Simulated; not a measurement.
## C$_{2}$H$_{10}$AlNS: nudged elastic band (part 1 of 2)

C$_{2}$H$_{10}$AlNS, computed with UHF/6-31G*.

It belongs to a series of runs on one base structure; here: band between the two ends. Figures and captions count atoms from 1; the log counts them from 0 in places.

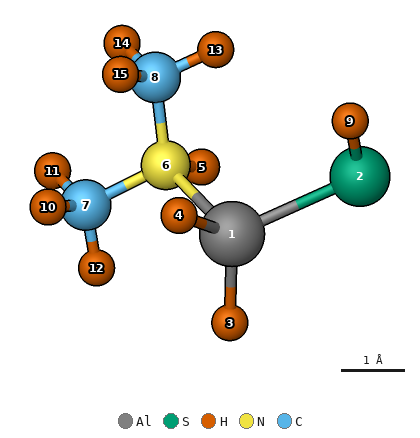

Figure 1. The structure as given in the input (ball-and-stick view, seen at an oblique angle; atoms are numbered from 1 in the order of the input). Sticks mark near contacts.

## Results in brief

```tsv
quantity	value
outcome	converged
highest image above the start	2.202 eV
highest image above the end	0.625 eV
hardware	2 threads of AMD EPYC (Zen 5), 16 GiB of memory available, shared host
wall time	3.7 min (CPU time 6.9 min)
peak memory	0.31 GiB
```

## Notes

Whether the highest image is a saddle point, and of what order, was not checked.

## The input
```yaml
crystal:
  periodic: [false, false, false]
  atoms:
    - { symbol: Al, position_ang: [0.644808, -1.269888, -0.874256] }
    - { symbol: S, position_ang: [2.659698, -0.47994, -1.516569] }
    - { symbol: H, position_ang: [-0.295302, -1.601502, -2.118452] }
    - { symbol: H, position_ang: [0.651847, -2.184907, 0.433377] }
    - { symbol: H, position_ang: [-0.230867, 1.091711, -0.888595] }
    - { symbol: "N", position_ang: [-0.328228, 0.417886, -0.148161] }
    - { symbol: C, position_ang: [-1.764075, 0.158289, 0.053065] }
    - { symbol: C, position_ang: [0.302933, 0.97961, 1.058393] }
    - { symbol: H, position_ang: [3.330327, -0.701406, -0.388938] }
    - { symbol: H, position_ang: [-1.879737, -0.612137, 0.803793] }
    - { symbol: H, position_ang: [-2.279663, 1.05378, 0.383645] }
    - { symbol: H, position_ang: [-2.200007, -0.187951, -0.87262] }
    - { symbol: H, position_ang: [1.333493, 1.222252, 0.841561] }
    - { symbol: H, position_ang: [-0.216745, 1.874107, 1.386366] }
    - { symbol: H, position_ang: [0.271519, 0.240097, 1.847392] }
magnetization:
  spin_polarized: true
basis:
  gaussian: { orbitals: "6-31G*" }
hamiltonian:
  xc: hf
neb:
  order_check: false
  images: 7
  f_tol: 0.05
  max_iterations: 60
  final_atoms:
    - { symbol: Al, position_ang: [0.40381868, -1.4844142, -0.38291149] }
    - { symbol: S, position_ang: [2.11622263, -0.08627561, -2.20377036] }
    - { symbol: H, position_ang: [-0.36296016, -2.19146458, -1.57863907] }
    - { symbol: H, position_ang: [1.66443739, -2.11487449, 0.34635681] }
    - { symbol: H, position_ang: [1.29163927, 0.82461077, -2.70211365] }
    - { symbol: "N", position_ang: [-0.46258523, -0.16889339, 0.47483965] }
    - { symbol: C, position_ang: [-1.717915, 0.39182594, 0.03166295] }
    - { symbol: C, position_ang: [0.03161107, 0.47658552, 1.66868282] }
    - { symbol: H, position_ang: [2.72716449, 0.75518012, -1.38048268] }
    - { symbol: H, position_ang: [-2.48932531, 0.30810242, 0.7981024] }
    - { symbol: H, position_ang: [-1.62711937, 1.45169767, -0.21644223] }
    - { symbol: H, position_ang: [-2.07839828, -0.12339636, -0.85204467] }
    - { symbol: H, position_ang: [0.96176128, 0.02324298, 1.99392174] }
    - { symbol: H, position_ang: [0.21943614, 1.54079975, 1.50961537] }
    - { symbol: H, position_ang: [-0.6777866, 0.39727447, 2.49322343] }
  initial_path:
    images:
      - { positions_ang: [[0.644808, -1.269888, -0.874256], [2.659698, -0.47994, -1.516569], [-0.295302, -1.601502, -2.118452], [0.651847, -2.184907, 0.433377], [-0.230867, 1.091711, -0.888595], [-0.328228, 0.417886, -0.148161], [-1.764075, 0.158289, 0.053065], [0.302933, 0.97961, 1.058393], [3.330327, -0.701406, -0.388938], [-1.879737, -0.612137, 0.803793], [-2.279663, 1.05378, 0.383645], [-2.200007, -0.187951, -0.87262], [1.333493, 1.222252, 0.841561], [-0.216745, 1.874107, 1.386366], [0.271519, 0.240097, 1.847392]] }
      - { positions_ang: [[0.64971714, -1.37861467, -0.82422104], [2.43139601, -0.29673042, -1.65558107], [-0.27965269, -1.8621188, -1.96372069], [0.92185447, -2.20501375, 0.39741039], [-0.04945139, 0.95399832, -0.87059835], [-0.32793376, 0.34447621, -0.07232063], [-1.74316569, 0.25028451, -0.00169232], [0.26699704, 0.89549173, 1.14808178], [3.16618174, -0.43927247, -0.57128711], [-2.00451143, -0.41909283, 0.75110327], [-2.15213017, 1.19467526, 0.2317335], [-2.13909133, -0.11727006, -0.93684971], [1.28987233, 0.97679659, 1.03052046], [-0.11064151, 1.83989921, 1.39259853], [0.08056024, 0.26249216, 1.94482401]] }
      - { positions_ang: [[0.65462628, -1.48734134, -0.77418608], [2.20309401, -0.11352084, -1.79459315], [-0.26400338, -2.12273561, -1.80898937], [1.19186193, -2.22512049, 0.36144377], [0.13196423, 0.81628565, -0.8526017], [-0.32763952, 0.27106643, 0.00351973], [-1.72225639, 0.34228001, -0.05644964], [0.23106109, 0.81137347, 1.23777057], [3.00203647, -0.17713893, -0.75363623], [-2.12928586, -0.22604866, 0.69841355], [-2.02459733, 1.33557052, 0.07982199], [-2.07817566, -0.04658912, -1.00107941], [1.24625166, 0.73134119, 1.21947991], [-0.00453801, 1.80569142, 1.39883105], [-0.11039852, 0.28488731, 2.04225601]] }
      - { positions_ang: [[0.65953542, -1.59606801, -0.72415112], [1.97479202, 0.06968873, -1.93360522], [-0.24835407, -2.38335241, -1.65425806], [1.4618694, -2.24522724, 0.32547716], [0.31337984, 0.67857297, -0.83460505], [-0.32734529, 0.19765664, 0.0793601], [-1.70134708, 0.43427552, -0.11120697], [0.19512513, 0.7272552, 1.32745935], [2.83789121, 0.0849946, -0.93598534], [-2.2540603, -0.03300449, 0.64572382], [-1.8970645, 1.47646578, -0.07208951], [-2.01725999, 0.02409182, -1.06530912], [1.202631, 0.48588578, 1.40843937], [0.10156548, 1.77148363, 1.40506358], [-0.30135728, 0.30728247, 2.13968802]] }
      - { positions_ang: [[0.66444456, -1.70479469, -0.67411616], [1.74649003, 0.25289831, -2.0726173], [-0.23270476, -2.64396922, -1.49952675], [1.73187686, -2.26533398, 0.28951054], [0.49479546, 0.5408603, -0.8166084], [-0.32705105, 0.12424685, 0.15520047], [-1.68043777, 0.52627102, -0.16596429], [0.15918917, 0.64313694, 1.41714814], [2.67374594, 0.34712814, -1.11833445], [-2.37883473, 0.16003968, 0.59303409], [-1.76953166, 1.61736104, -0.22400102], [-1.95634432, 0.09477275, -1.12953883], [1.15901033, 0.24043038, 1.59739883], [0.20766898, 1.73727584, 1.4112961], [-0.49231604, 0.32967762, 2.23712002]] }
      - { positions_ang: [[0.59928809, -1.64969956, -0.601315], [1.83892318, 0.16810483, -2.10540556], [-0.26526861, -2.53084306, -1.51930483], [1.71501699, -2.22771911, 0.30372211], [0.69400641, 0.61179792, -1.28798471], [-0.36093459, 0.05096179, 0.23511026], [-1.68980708, 0.49265975, -0.11655748], [0.12729465, 0.60149908, 1.48003181], [2.68710058, 0.44914113, -1.18387151], [-2.40645737, 0.19705537, 0.64430117], [-1.73392859, 1.5759452, -0.22211132], [-1.98685781, 0.04023048, -1.06016529], [1.10969807, 0.18613353, 1.69652955], [0.21061077, 1.68815682, 1.43587592], [-0.53868368, 0.34657684, 2.30114588]] }
      - { positions_ang: [[0.53413162, -1.59460444, -0.52851383], [1.93135633, 0.08331135, -2.13819383], [-0.29783246, -2.4177169, -1.53908291], [1.69815713, -2.19010424, 0.31793368], [0.89321736, 0.68273554, -1.75936102], [-0.39481814, -0.02232327, 0.31502006], [-1.69917638, 0.45904848, -0.06715067], [0.09540012, 0.55986123, 1.54291548], [2.70045522, 0.55115413, -1.24940857], [-2.43408002, 0.23407105, 0.69556825], [-1.69832551, 1.53452935, -0.22022162], [-2.0173713, -0.0143118, -0.99079175], [1.0603858, 0.13183668, 1.79566028], [0.21355256, 1.63903779, 1.46045574], [-0.58505132, 0.36347605, 2.36517173]] }
      - { positions_ang: [[0.46897515, -1.53950932, -0.45571266], [2.02378948, -0.00148213, -2.17098209], [-0.33039631, -2.30459074, -1.55886099], [1.68129726, -2.15248936, 0.33214525], [1.09242831, 0.75367316, -2.23073734], [-0.42870169, -0.09560833, 0.39492985], [-1.70854569, 0.42543721, -0.01774386], [0.0635056, 0.51822337, 1.60579915], [2.71380985, 0.65316712, -1.31494563], [-2.46170266, 0.27108674, 0.74683532], [-1.66272244, 1.49311351, -0.21833193], [-2.04788479, -0.06885408, -0.92141821], [1.01107354, 0.07753983, 1.89479101], [0.21649435, 1.58991877, 1.48503555], [-0.63141896, 0.38037526, 2.42919758]] }
      - { positions_ang: [[0.40381868, -1.4844142, -0.38291149], [2.11622263, -0.08627561, -2.20377036], [-0.36296016, -2.19146458, -1.57863907], [1.66443739, -2.11487449, 0.34635681], [1.29163927, 0.82461077, -2.70211365], [-0.46258523, -0.16889339, 0.47483965], [-1.717915, 0.39182594, 0.03166295], [0.03161107, 0.47658552, 1.66868282], [2.72716449, 0.75518012, -1.38048268], [-2.48932531, 0.30810242, 0.7981024], [-1.62711937, 1.45169767, -0.21644223], [-2.07839828, -0.12339636, -0.85204467], [0.96176128, 0.02324298, 1.99392174], [0.21943614, 1.54079975, 1.50961537], [-0.6777866, 0.39727447, 2.49322343]] }
```

Launched with:
```bash
dft run input.yaml --threads 2 --pin off --max-ram 3072MiB --backend cpu --events-out ev --progress --plain --runs-dir out
```

## Log
```
Engine: dft, x86_64-unknown-linux-gnu
Functional definition: HF
  exchange = exact_x
  correlation = 0
1180 factors; integrals over basis functions are off by at most 5.0e-4 eV
mean field evaluation 1: about -21099.3731 eV, gradient 1.9e1 eV
mean field evaluation 2: about -21099.4608 eV, gradient 1.9e1 eV
mean field evaluation 4: about -21101.7740 eV, gradient 2.1e0 eV
mean field evaluation 8: about -21101.7984 eV, gradient 1.1e-1 eV
mean field -21101.79851879 eV, -775.4767922526 hartree, gradient 2.5e-5 eV, S^2 0.000000; 0 other end points of the search recorded, 0 dependent functions left out
the calculation of the forces begins
reference -21101.79851879 eV, -775.4767922526 hartree; 29, 29 occupied and 74, 74 virtual orbitals, 1180 factors
1180 factors; integrals over basis functions are off by at most 5.0e-4 eV
mean field evaluation 16: about -21100.1595 eV, gradient 3.2e0 eV
mean field -21100.22167228 eV, -775.4188442122 hartree, gradient 2.1e-5 eV, S^2 0.000000; 0 other end points of the search recorded, 0 dependent functions left out
[... from here on the field's lines of each further geometry are left out, up to the last ...]
NEB iter   1: max|band force component| = 4.517e0 eV/Å  barrier→ = 2.7800 eV  barrier← = 1.2032 eV  Δτ_max = 0.2000 Å  (356 SCF iters)
NEB iter   2: max|band force component| = 2.278e0 eV/Å  barrier→ = 2.2262 eV  barrier← = 0.6494 eV  Δτ_max = 0.2000 Å  (245 SCF iters)
NEB iter   3: max|band force component| = 3.244e0 eV/Å  barrier→ = 2.2053 eV  barrier← = 0.6284 eV  Δτ_max = 0.1002 Å  (244 SCF iters)
NEB iter   4: max|band force component| = 7.222e-1 eV/Å  barrier→ = 2.1255 eV  barrier← = 0.5486 eV  Δτ_max = 0.1983 Å  (250 SCF iters)
NEB iter   5: max|band force component| = 6.792e-1 eV/Å  barrier→ = 2.0565 eV  barrier← = 0.4797 eV  Δτ_max = 0.2000 Å  (242 SCF iters)
NEB iter   6: max|band force component| = 5.939e-1 eV/Å  barrier→ = 1.9743 eV  barrier← = 0.3974 eV  Δτ_max = 0.2000 Å  (246 SCF iters)
NEB iter   7: max|band force component| = 1.299e0 eV/Å  barrier→ = 1.9802 eV  barrier← = 0.4033 eV  Δτ_max = 0.1018 Å  (241 SCF iters)
NEB iter   8: max|band force component| = 9.226e-1 eV/Å  barrier→ = 1.9439 eV  barrier← = 0.3670 eV  Δτ_max = 0.1010 Å  (245 SCF iters)
NEB iter   9: max|band force component| = 2.943e-1 eV/Å  barrier→ = 1.9402 eV  barrier← = 0.3633 eV  CI = image 5  Δτ_max = 0.2000 Å  (244 SCF iters)
NEB iter  10: max|band force component| = 8.270e-1 eV/Å  barrier→ = 2.0193 eV  barrier← = 0.4425 eV  CI = image 5  Δτ_max = 0.1006 Å  (240 SCF iters)
NEB iter  11: max|band force component| = 7.715e-1 eV/Å  barrier→ = 2.0860 eV  barrier← = 0.5091 eV  CI = image 5  Δτ_max = 0.1000 Å  (239 SCF iters)
NEB iter  12: max|band force component| = 6.977e-1 eV/Å  barrier→ = 2.1102 eV  barrier← = 0.5334 eV  CI = image 5  Δτ_max = 0.1060 Å  (237 SCF iters)
NEB iter  13: max|band force component| = 7.693e-1 eV/Å  barrier→ = 2.1935 eV  barrier← = 0.6166 eV  CI = image 5  Δτ_max = 0.1644 Å  (237 SCF iters)
NEB iter  14: max|band force component| = 7.591e-1 eV/Å  barrier→ = 2.2535 eV  barrier← = 0.6766 eV  CI = image 5  Δτ_max = 0.2000 Å  (233 SCF iters)
NEB iter  15: max|band force component| = 6.201e-1 eV/Å  barrier→ = 2.4537 eV  barrier← = 0.8769 eV  CI = image 5  Δτ_max = 0.1002 Å  (236 SCF iters)
NEB iter  16: max|band force component| = 6.024e-1 eV/Å  barrier→ = 2.3745 eV  barrier← = 0.7976 eV  CI = image 5  Δτ_max = 0.1004 Å  (238 SCF iters)
NEB iter  17: max|band force component| = 2.986e-1 eV/Å  barrier→ = 2.3084 eV  barrier← = 0.7315 eV  CI = image 5  Δτ_max = 0.1017 Å  (232 SCF iters)
NEB iter  18: max|band force component| = 3.179e-1 eV/Å  barrier→ = 2.2734 eV  barrier← = 0.6965 eV  CI = image 5  Δτ_max = 0.0501 Å  (235 SCF iters)
NEB iter  19: max|band force component| = 3.216e-1 eV/Å  barrier→ = 2.2573 eV  barrier← = 0.6805 eV  CI = image 5  Δτ_max = 0.0250 Å  (233 SCF iters)
NEB iter  20: max|band force component| = 2.092e-1 eV/Å  barrier→ = 2.2500 eV  barrier← = 0.6732 eV  CI = image 5  Δτ_max = 0.0500 Å  (218 SCF iters)
NEB iter  21: max|band force component| = 1.756e-1 eV/Å  barrier→ = 2.2360 eV  barrier← = 0.6592 eV  CI = image 5  Δτ_max = 0.0998 Å  (222 SCF iters)
NEB iter  22: max|band force component| = 1.146e-1 eV/Å  barrier→ = 2.2159 eV  barrier← = 0.6390 eV  CI = image 5  Δτ_max = 0.1992 Å  (236 SCF iters)
NEB iter  23: max|band force component| = 6.009e-1 eV/Å  barrier→ = 2.2081 eV  barrier← = 0.6313 eV  CI = image 5  Δτ_max = 0.1007 Å  (235 SCF iters)
NEB iter  24: max|band force component| = 1.431e-1 eV/Å  barrier→ = 2.2059 eV  barrier← = 0.6290 eV  CI = image 5  Δτ_max = 0.1976 Å  (232 SCF iters)
NEB iter  25: max|band force component| = 4.412e-1 eV/Å  barrier→ = 2.2026 eV  barrier← = 0.6257 eV  CI = image 5  Δτ_max = 0.1009 Å  (235 SCF iters)
NEB iter  26: max|band force component| = 1.159e-1 eV/Å  barrier→ = 2.2020 eV  barrier← = 0.6252 eV  CI = image 5  Δτ_max = 0.1977 Å  (216 SCF iters)
NEB iter  27: max|band force component| = 5.900e-1 eV/Å  barrier→ = 2.2018 eV  barrier← = 0.6250 eV  CI = image 5  Δτ_max = 0.0992 Å  (210 SCF iters)
NEB iter  28: max|band force component| = 7.450e-2 eV/Å  barrier→ = 2.2017 eV  barrier← = 0.6249 eV  CI = image 5  Δτ_max = 0.0513 Å  (214 SCF iters)
the calculation of the forces begins
reference -21100.20488238 eV, -775.4182271950 hartree; 29, 29 occupied and 74, 74 virtual orbitals, 1180 factors
1180 factors; integrals over basis functions are off by at most 5.0e-4 eV
mean field evaluation 1472: about -21097.0467 eV, gradient 2.1e1 eV
mean field -21099.59681070 eV, -775.3958809727 hartree, gradient 1.1e-5 eV, S^2 0.000000; 1 other end points of the search recorded, 0 dependent functions left out
the calculation of the forces begins
reference -21099.59681070 eV, -775.3958809727 hartree; 29, 29 occupied and 74, 74 virtual orbitals, 1180 factors
NEB iter  29: max|band force component| = 2.866e-2 eV/Å  barrier→ = 2.2017 eV  barrier← = 0.6249 eV  CI = image 5  Δτ_max = 0.0000 Å  (481 SCF iters)
```
